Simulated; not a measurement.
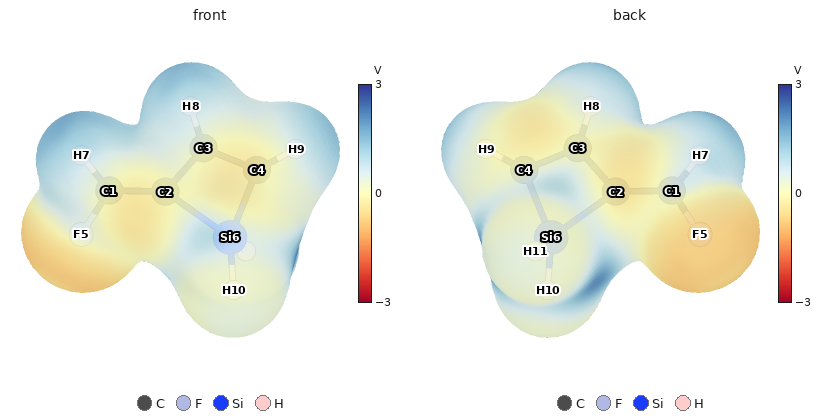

The picture shows: C4H5FSi. The molecular electrostatic potential painted on the density surface at 0.004 e/bohr³, seen from the front and from behind; the colour scale runs from red (negative) to blue (positive).

Geometry: r2SCAN-D4/def2-SVP.

These are results of an electronic-structure code, isolated molecule in a Gaussian basis; Kohn-Sham density functional theory, functional PBE0, not measurements.

```xyz
11

C    -1.3759   -0.5165   -0.8423
C    -0.9989    0.5882   -0.1924
C    -0.1642    0.7381    1.0083
C    -0.0763    2.0762    1.2722
F    -2.1488   -0.4654   -1.9342
Si   -1.1516    2.4719   -0.2135
H    -1.1107   -1.5466   -0.5725
H     0.2948   -0.0886    1.5741
H     0.4687    2.5436    2.0947
H    -0.5292    3.1910   -1.3652
H    -2.5090    3.0461    0.0291
```

**Where is the surface potential most negative and most positive?**

The most negative region (about −0.8 V, or −18 kcal/mol for a unit charge) lies over F5, the most positive (about +2.2 V, or +51 kcal/mol for a unit charge) over Si6.

**What dipole moment does the calculation give?**

Its dipole moment is 1.76 D.

Run time: the run behind this (11 atoms in its input) took 13 s of wall time on 2 threads of AMD EPYC (Zen 3). Launch command: `dft run input.yaml --threads 2 --pin off --max-ram 4350MiB --events-out events.jsonl --progress --plain --runs-dir runs`. The host was shared, and the program was a development build.
